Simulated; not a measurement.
Atomic calculation, with input and output: Hf²⁺

System: the hafnium ion Hf²⁺ in the configuration [Xe] 4f14 5d1.5 5f0.5 (5d: 1.5 up, 0 down, 5f: 0.5 up, 0 down).
Method: scalar-relativistic Kohn-Sham, B86b exchange with PBE correlation, spin-polarised, spherical densities, finite nucleus (the in-house radial solver).

### The input
```
Z 72
configuration [Xe] 4f14 5d1.5 5f0.5
relativity scalar-relativistic
functional b86_mgc,pbe
spin polarised
nucleus finite rms 5.347 fm
c 137.035999084
```

Energies in input and log are in hartree, lengths in bohr (the nuclear radius in fm).

Hardware: 1 CPU thread, shared host.

### Output
```
1s      1   1.0000       -2399.35085856
2s      1   1.0000        -410.91923806
2p      1   3.0000        -360.96682764
3s      1   1.0000         -94.15470441
3p      1   3.0000         -79.22471012
3d      1   5.0000         -61.53423402
4s      1   1.0000         -19.51231053
4p      1   3.0000         -14.61317563
4d      1   5.0000          -8.27605679
4f      1   7.0000          -1.29986821
5s      1   1.0000          -3.15041844
5p      1   3.0000          -1.99527684
5d      1   1.5000          -0.73014663
5f      1   0.5000          -0.21081919
1s      2   1.0000       -2399.35103825
2s      2   1.0000        -410.91721581
2p      2   3.0000        -360.96527160
3s      2   1.0000         -94.15460141
3p      2   3.0000         -79.22451465
3d      2   5.0000         -61.53323758
4s      2   1.0000         -19.51118926
4p      2   3.0000         -14.61219458
4d      2   5.0000          -8.27475543
4f      2   7.0000          -1.29430244
5s      2   1.0000          -3.12734926
5p      2   3.0000          -1.96228949
5d      2   0.0000          -0.68151206
5f      2   0.0000          -0.12800961
Etot -15076.30754937399
Ekin 16513.563989577582
Encl -37140.04968675447
Eh 5858.452451005727
Exc -308.27430320282787
err 2.114729171665777e-09
it 18
```

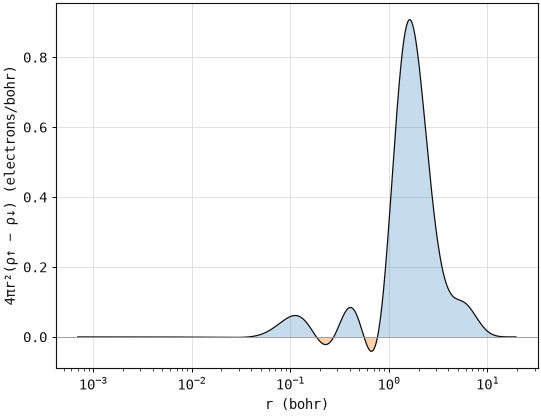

*The radial spin density.*

The curve integrates to 2 unpaired electrons, held by 5d (+1.5) and 5f (+0.5). Its largest value, 0.908 electrons/bohr, lies near r = 1.6 bohr. Regions of the opposite sign hold 0.0070 electrons in all, from the polarisation of filled shells.

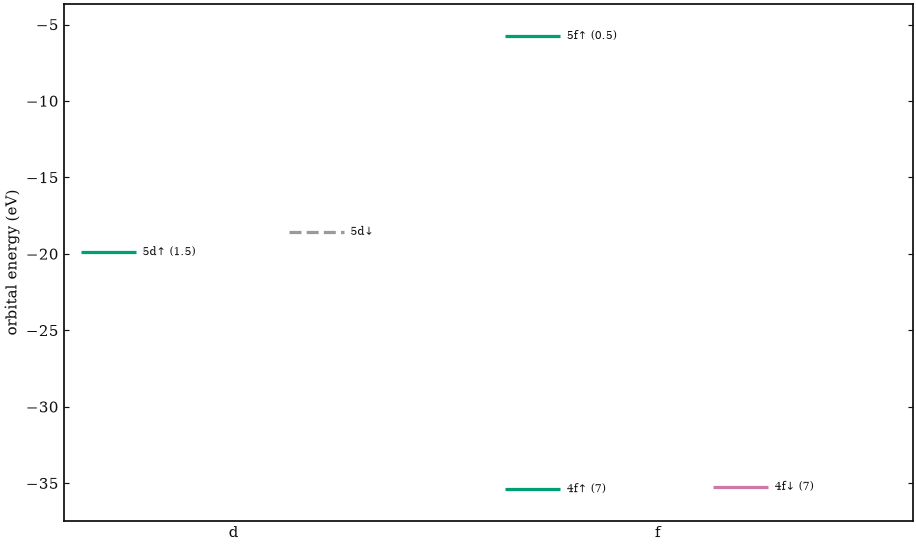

*The outer levels are drawn by angular momentum (occupations in brackets, up spins at the left of each column and down spins at the right, empty levels dashed).*

The highest occupied level is 5f up at −5.74 eV. From the top down the occupied levels run 5f up (−5.74 eV), 5d up (−19.9 eV), 4f down (−35.2 eV), 4f up (−35.4 eV). The lowest empty level drawn is 5d down at −18.5 eV. The largest exchange splitting (down less up) among the shells drawn in both spins is that of 5d, 1.32 eV. The order isn't aufbau: the empty 5d down level lies under the highest occupied one.

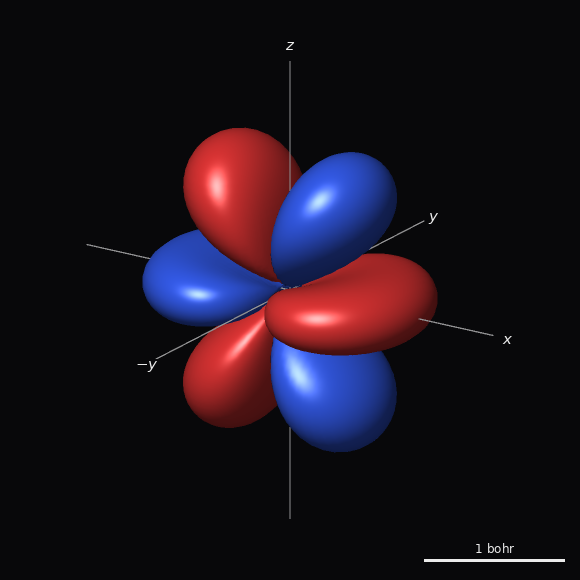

*The 4f(xz²) orbital of down spin. The surface of constant |ψ| that holds about 85 % of the electron is drawn, blue where ψ is positive and red where it is negative. The radial function comes from the spherical calculation and is multiplied by a real spherical harmonic; the overall sign is chosen so that the largest lobe of P(r) is positive; at the scalar-relativistic level it is the large component.*

It has the nodal plane yz and two cones about z and no radial node. The maximum of P² lies at 0.455 bohr, ⟨r⟩ = 0.673 bohr, 90 % of the charge lies within 1.14 bohr, and the eigenvalue is −35.2 eV, with 7 electrons in the shell for this spin.

### Summary

| quantity | value |
| --- | --- |
| outcome | converged |
| total energy | −15076.3075 hartree |
| kinetic energy | 16513.5640 hartree |
| electron–nucleus energy | −37140.0497 hartree |
| Hartree energy | 5858.4525 hartree |
| exchange–correlation energy | −308.274303 hartree |
| radius at density 0.001 e/bohr³ | 3.71 bohr |
| SCF iterations | 18 |

Cost: the run behind this took 0.21 s (wall time) on one thread (processor not recorded).
